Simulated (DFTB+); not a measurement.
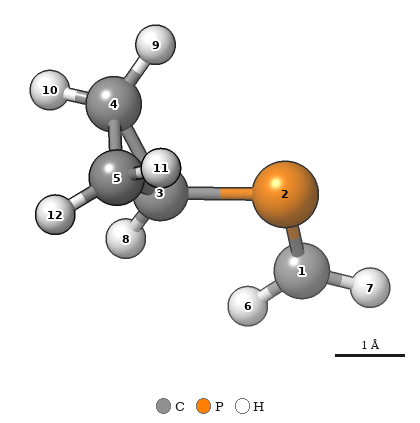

Fig. 1: The input geometry (ball-and-stick view, seen at a tilt; atoms are numbered from 1 in the order of the input).

Excited-state calculation of C₄H₇P

- system: C₄H₇P, SMILES C=PC1CC1
- method: DFTB2, R-SCC (DFTB+ 25.1)

The geometry comes from this level: GFN2-xTB.

## The input (dftb_in.hsd)
```
Geometry = GenFormat {
  <<< "start.gen"
}

Hamiltonian = DFTB {
  SCC = Yes
  SlaterKosterFiles = Type2FileNames {
    Prefix = "slakos/"
    Separator = ""
    Suffix = ".spl"
    LowerCaseTypeName = Yes
  }
  MaxAngularMomentum = {
    C = "p"
    P = "d"
    H = "s"
  }
  Charge = 0
  SCCTolerance = 1e-08
}

ExcitedState = {
  Casida = {
    NrOfExcitations = 3
    Symmetry = Singlet
    Diagonaliser = Stratmann {}
  }
}

Options = {
  WriteResultsTag = Yes
}

ParserOptions = {
  ParserVersion = 14
}
```

## File start.gen
```
12 C
C P H
   1  1     -0.202370      2.493610      0.386430
   2  2      0.729130      1.343250     -0.369480
   3  1     -0.160580     -0.196710      0.089480
   4  1      0.642710     -1.449970      0.321660
   5  1     -0.194070     -1.329450     -0.903460
   6  3     -1.081700      2.269680      0.967120
   7  3      0.064980      3.533400      0.305730
   8  3     -1.042060     -0.054890      0.705880
   9  3      1.715950     -1.392760      0.212110
  10  3      0.320750     -2.115740      1.108570
  11  3      0.308100     -1.189030     -1.849590
  12  3     -1.100830     -1.911390     -0.974440
```

Run on 1 thread of AMD EPYC (Zen 3), 32 GiB of memory available, shared host.

Launched with:
```bash
dftb+ > dftb.out
```

## What the program printed
```
|  DFTB+ development version (commit: a23bfb2)

Reading input file 'dftb_in.hsd'
Parser version: 14

--------------------------------------------------------------------------------
Reading SK-files:
./slakos/cc.spl
./slakos/cp.spl
./slakos/ch.spl
./slakos/pp.spl
./slakos/ph.spl
./slakos/hh.spl
Done.

Processed input in HSD format written to 'dftb_pin.hsd'

Starting initialization...
--------------------------------------------------------------------------------
OpenMP threads:              1
Chosen random seed:          73973931
Current stacksize:           unlimited
Mode:                        Static calculation
Self consistent charges:     Yes
SCC-tolerance:                 0.100000E-07
Max. scc iterations:                    100
Shell resolved Hubbard:      No
Spin polarisation:           No
Nr. of up electrons:            14.000000
Nr. of down electrons:          14.000000
Periodic boundaries:         No
Electronic solver:           Relatively robust
Casida solver:               Stratmann, SubSpace:   20
Mixer:                       Broyden mixer
Mixing parameter:                  0.200000
Nr. of chrg. vec. in memory:            100
Max. SCC-cycles:                        100
Electronic temperature:              0.100000E-07 H      0.272114E-06 eV
Initial charges:             Set automatically (system chrg:   0.000E+00)
Included shells:             C:  s, p
                             P:  s, p, d
                             H:  s
Extra options:
                             Mulliken analysis

--------------------------------------------------------------------------------

***  Geometry step: 0

 iSCC Total electronic   Diff electronic      SCC error
    1   -0.11451219E+02    0.00000000E+00    0.38688217E+00
    2   -0.11453478E+02   -0.11451219E+02    0.25370065E+00
    3   -0.11455282E+02   -0.22594971E-02    0.31480708E-01
    4   -0.11455351E+02   -0.18040689E-02    0.11168219E-01
    5   -0.11455354E+02   -0.68632887E-04    0.26641897E-02
    6   -0.11455354E+02   -0.28811379E-05    0.50389742E-03
    7   -0.11455354E+02   -0.13459143E-06    0.60273975E-04
    8   -0.11455354E+02   -0.26556194E-07    0.15899313E-04
    9   -0.11455354E+02   -0.36981262E-09    0.54281007E-05
   10   -0.11455354E+02   -0.22767566E-10    0.22993221E-06
   11   -0.11455354E+02   -0.46753712E-11    0.11704183E-06
   12   -0.11455354E+02    0.00000000E+00    0.55216927E-08

>> Stratmann diagonalisation of response matrix
   Total dimension of A+B:    252 inital subspace:     60
   Iteration  Subspace dimension
        1              63
        2              68
        3              70
>> Stratmann converged

Total Energy:                      -11.2316743552 H         -305.6294 eV
Extrapolated to 0K:                -11.2316743552 H         -305.6294 eV
Total Mermin free energy:          -11.2316743552 H         -305.6294 eV
Force related energy:              -11.2316743552 H         -305.6294 eV

--------------------------------------------------------------------------------
--------------------------------------------------------------------------------
SCC                                    +       0.01 ( 54.1%)       0.02 ( 69.7%)
--------------------------------------------------------------------------------
Missing                                +       0.01 ( 45.9%)       0.01 ( 30.3%)
Total                                  =       0.02 (100.0%)       0.03 (100.0%)
--------------------------------------------------------------------------------
```

## File detailed.out
```
Fermi distribution function

Calculation with static geometry

********************************************************************************
 iSCC Total electronic   Diff electronic      SCC error
   12   -0.11455354E+02    0.00000000E+00    0.55216927E-08
********************************************************************************

 Total charge:    -0.00000000

 Atomic gross charges (e)
 Atom           Charge
    1      -0.24324633
    2       0.02467212
    3      -0.08319629
    4      -0.12142213
    5      -0.12157919
    6       0.09290060
    7       0.08909023
    8       0.07313188
    9       0.07326949
   10       0.07153130
   11       0.07325173
   12       0.07159659

Nr. of electrons (up):     28.00000000
Atom populations (up)
 Atom       Population
    1       4.24324633
    2       4.97532788
    3       4.08319629
    4       4.12142213
    5       4.12157919
    6       0.90709940
    7       0.91090977
    8       0.92686812
    9       0.92673051
   10       0.92846870
   11       0.92674827
   12       0.92840341

l-shell populations (up)
 Atom Sh.   l       Population
    1   1   0       1.31663637
    1   2   1       2.92660995
    2   1   0       1.69694823
    2   2   1       3.06234153
    2   3   2       0.21603813
    3   1   0       1.23495479
    3   2   1       2.84824149
    4   1   0       1.21872651
    4   2   1       2.90269563
    5   1   0       1.21873837
    5   2   1       2.90284082
    6   1   0       0.90709940
    7   1   0       0.91090977
    8   1   0       0.92686812
    9   1   0       0.92673051
   10   1   0       0.92846870
   11   1   0       0.92674827
   12   1   0       0.92840341

Orbital populations (up)
 Atom Sh.   l   m       Population  Label
    1   1   0   0       1.31663637  s
    1   2   1  -1       0.96808397  p_y
    1   2   1   0       0.99165432  p_z
    1   2   1   1       0.96687166  p_x
    2   1   0   0       1.69694823  s
    2   2   1  -1       0.84767509  p_y
    2   2   1   0       1.04450589  p_z
    2   2   1   1       1.17016055  p_x
    2   3   2  -2       0.04170205  d_xy
    2   3   2  -1       0.07474164  d_yz
    2   3   2   0       0.04227782  d_z2
    2   3   2   1       0.00710180  d_xz
    2   3   2   2       0.05021481  d_x2-y2
    3   1   0   0       1.23495479  s
    3   2   1  -1       0.85039505  p_y
    3   2   1   0       1.02367664  p_z
    3   2   1   1       0.97416980  p_x
    4   1   0   0       1.21872651  s
    4   2   1  -1       0.99658777  p_y
    4   2   1   0       0.99250503  p_z
    4   2   1   1       0.91360283  p_x
    5   1   0   0       1.21873837  s
    5   2   1  -1       1.03364434  p_y
    5   2   1   0       0.87721369  p_z
    5   2   1   1       0.99198278  p_x
    6   1   0   0       0.90709940  s
    7   1   0   0       0.91090977  s
    8   1   0   0       0.92686812  s
    9   1   0   0       0.92673051  s
   10   1   0   0       0.92846870  s
   11   1   0   0       0.92674827  s
   12   1   0   0       0.92840341  s

Fermi level:                        -0.1706920433 H           -4.6448 eV
Band energy:                       -10.9619591509 H         -298.2901 eV
TS:                                  0.0000000000 H            0.0000 eV
Band free energy (E-TS):           -10.9619591509 H         -298.2901 eV
Extrapolated E(0K):                -10.9619591509 H         -298.2901 eV
Input / Output electrons (q):     28.0000000000     28.0000000000

Energy H0:                         -11.4605783293 H         -311.8582 eV
Energy SCC:                          0.0052242326 H            0.1422 eV
Total Electronic energy:           -11.4553540967 H         -311.7160 eV
Repulsive energy:                    0.2236797415 H            6.0866 eV
Total energy:                      -11.2316743552 H         -305.6294 eV
Extrapolated to 0:                 -11.2316743552 H         -305.6294 eV
Total Mermin free energy:          -11.2316743552 H         -305.6294 eV
Force related energy:              -11.2316743552 H         -305.6294 eV

Non-constrained calculation

SCC converged

Dipole moment:   -0.09893738   -0.33082931    0.03499708 au
Dipole moment:   -0.25147376   -0.84088431    0.08895371 Debye
```

## File band.out
```
 KPT            1  SPIN            1  KWEIGHT    1.0000000000000000
     1    -18.7465  2.00000
     2    -16.5018  2.00000
     3    -13.7395  2.00000
     4    -13.7226  2.00000
     5    -12.1190  2.00000
     6    -10.6082  2.00000
     7     -9.9637  2.00000
     8     -9.0225  2.00000
     9     -8.3984  2.00000
    10     -8.2243  2.00000
    11     -7.8407  2.00000
    12     -7.4105  2.00000
    13     -6.5267  2.00000
    14     -6.3206  2.00000
    15     -2.9689  0.00000
    16     -0.8730  0.00000
    17      0.2615  0.00000
    18      1.1493  0.00000
    19      1.7940  0.00000
    20      4.2300  0.00000
    21      4.8673  0.00000
    22      7.5646  0.00000
    23     12.2299  0.00000
    24     12.3045  0.00000
    25     12.7896  0.00000
    26     13.2544  0.00000
    27     13.4114  0.00000
    28     13.5500  0.00000
    29     15.3159  0.00000
    30     15.4592  0.00000
    31     15.5551  0.00000
    32     30.0463  0.00000
```

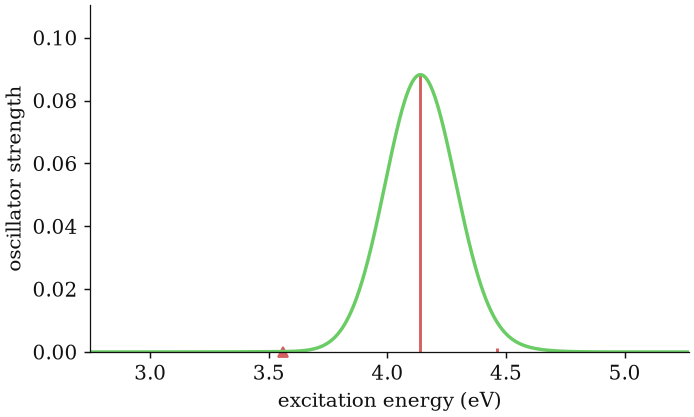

Fig. 2: Computed excitations as sticks (degenerate states added up, dark ones marked on the axis), with a Gaussian envelope of 0.35 eV full width at half maximum, scaled to the tallest. Of the 3 states the lowest lies at 3.56 eV (f = 0.000); the strongest line is at 4.14 eV, or 300 nm (f = 0.088).

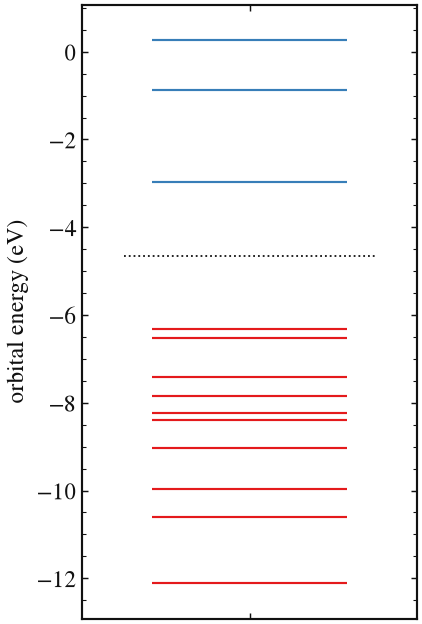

Fig. 3: Orbital energies near the frontier; the dotted line parts filled from empty levels, and levels within 0.02 eV of each other stand side by side. Highest filled −6.32 eV, lowest empty −2.97 eV, 3.35 eV apart.

## Key numbers

```csv
quantity,value
outcome,converged
Mermin free energy,−11.231674 hartree
basis functions,32
HOMO,−6.32 eV
LUMO,−2.97 eV
dipole moment,0.88 D
lowest excitation,3.56 eV
peak memory,0.071 GiB
```

Settings chosen away from the usual ones: roots.

Cost: the DFTB+ run behind this (12 atoms in its input) took 0.12 s (wall time) on one thread of AMD EPYC 7R43 (Zen 3). The machine was shared, so the time is rough.
